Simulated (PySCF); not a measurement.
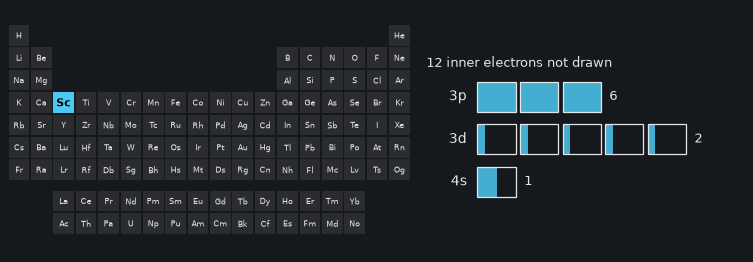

**Figure 1.** Left, the place of scandium in the periodic table; right, the outer shells of the nominal configuration: a box for each of the 2l + 1 orbitals, shaded by the share of the shell that is filled, with the electron count at the right.

Atomic calculation, with input and output: Sc

System: Sc, configuration 1s2 2s2 2p6 3s2 3p6 3d2 4s1, multiplicity 4.
Method: unrestricted BP86, x2c-QZVPPall, spin-free X2C-1e, Gaussian nucleus (PySCF).

### Input file
```python
from pyscf import gto, scf, dft, mp, cc
import basis_set_exchange as bse
mol = gto.M(atom="Sc 0 0 0", charge=0, spin=3, symmetry="D2h",
            basis=gto.basis.parse(bse.get_basis("x2c-QZVPPall", elements=["Sc"], fmt="nwchem")),
            nucmod="G")
mf = dft.UKS(mol, xc="B88,P86").sfx2c1e()
mf.irrep_nelec = {'Ag': (5, 3), 'B1g': (1, 0), 'B1u': (2, 2), 'B2u': (2, 2), 'B3u': (2, 2)}
mf.kernel()
```

The script is an equivalent of what the driver set up; the driver started from orbitals of its own, so the log can be shorter than this script's would be, and it computed the properties (radii, ⟨L²⟩, response) afterwards. It held the occupations shell by shell, which the script's counts by irreducible representation don't always enforce.

Hardware: 1 CPU thread, shared host.

### Log (extracts)
```
damping factor = 0
level_shift factor = 0
DIIS = <class 'pyscf.scf.diis.CDIIS'>
diis_start_cycle = 1
diis_space = 10
diis_damp = 0
SCF conv_tol = 1e-09
SCF conv_tol_grad = None
number electrons alpha = 12  beta = 9
XC functionals = B88,P86
    A. D. Becke.,  Phys. Rev. A 38, 3098 (1988)
    J. P. Perdew.,  Phys. Rev. B 33, 8822 (1986)
cycle= 1 E= -764.275285108609  delta_E= -0.0145  |g|= 0.019  |ddm|= 0.292
cycle= 2 E= -764.27502806558  delta_E= 0.000257  |g|= 0.0284  |ddm|= 0.0736
cycle= 3 E= -764.275513445541  delta_E= -0.000485  |g|= 0.00411  |ddm|= 0.034
cycle= 4 E= -764.275515265822  delta_E= -1.82e-06  |g|= 0.000256  |ddm|= 0.00343
cycle= 5 E= -764.275515294998  delta_E= -2.92e-08  |g|= 0.00014  |ddm|= 0.000554
cycle= 6 E= -764.275515308495  delta_E= -1.35e-08  |g|= 3.42e-06  |ddm|= 0.000196
cycle= 7 E= -764.275515308506  delta_E= -1.07e-11  |g|= 1.25e-07  |ddm|= 5.77e-06
converged SCF energy = -764.275515308506  <S^2> = 3.7503588  2S+1 = 4.0001794
```

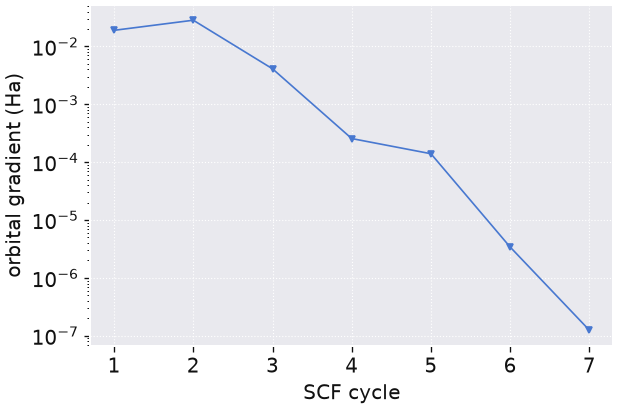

**Figure 2.** Convergence: orbital gradient against the SCF cycle. The residual falls almost steadily, with no more than small rises or pauses. It goes from 0.019 to 1.2×10⁻⁷ in 7 steps.

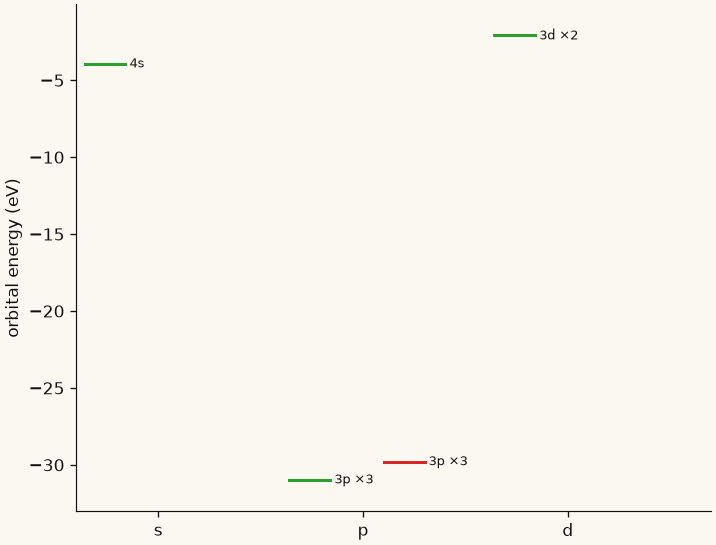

**Figure 3.** Orbital energies of the mean field, from the top down to −31.0 eV, by angular momentum, α spin at the left of each column and β at the right; ×n counts the orbitals under one label. Empty levels that the record names by l alone aren't drawn. The highest filled orbital is 3d α at −2.09 eV, the lowest empty one s β at −2.60 eV.

### Summary

| quantity | value |
| --- | --- |
| outcome | converged |
| total energy | −764.275515 hartree |
| ⟨S²⟩ | 3.750 |
| ⟨L²⟩ | 12.02 |
| SCF iterations | 7 |
| CPU time | 1.6 s (integrals apart) |

### Notes

This is not the ground configuration of the species.
